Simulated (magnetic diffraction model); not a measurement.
# How large a moment the neutron lines of HoFe₄P₁₂ show

A calculated neutron powder pattern of HoFe₄P₁₂ (space group Im3̄, No. 204); a = 7.971 Å, at a wavelength of 1.594 Å. The crystal is hypothetical, and its magnetic structure is assumed: collinear order with propagation vector (1, 0, 0), moments of 8.8 μ_B on Ho and 2.44 μ_B on Fe along a. The right-hand plot follows the strongest magnetic line shown, 0 1 0 at 11.5°, as the moment is made smaller (all moments in proportion). The grey line is a parabola through the largest moment.

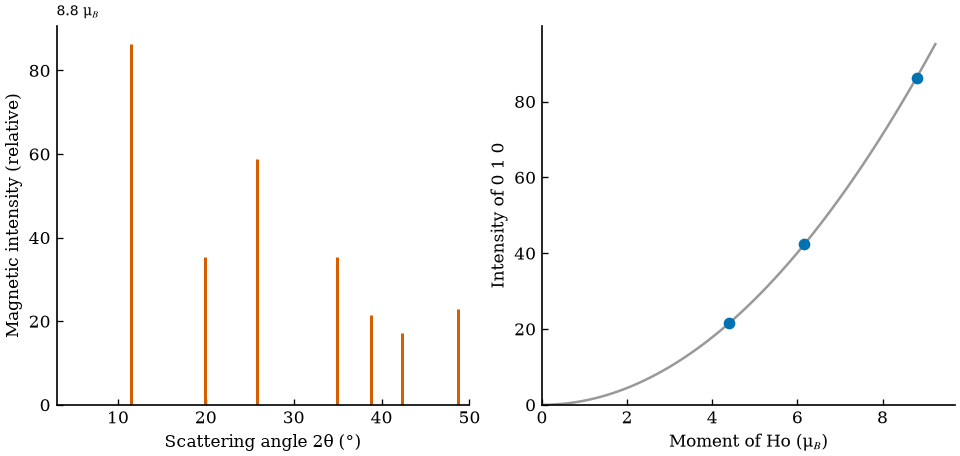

Magnetic intensity goes with the square of the moment: from 8.8 to 4.4 μ_B the moment falls to 50 % and the line to 25 %. Small moments are therefore hard to see with neutrons.
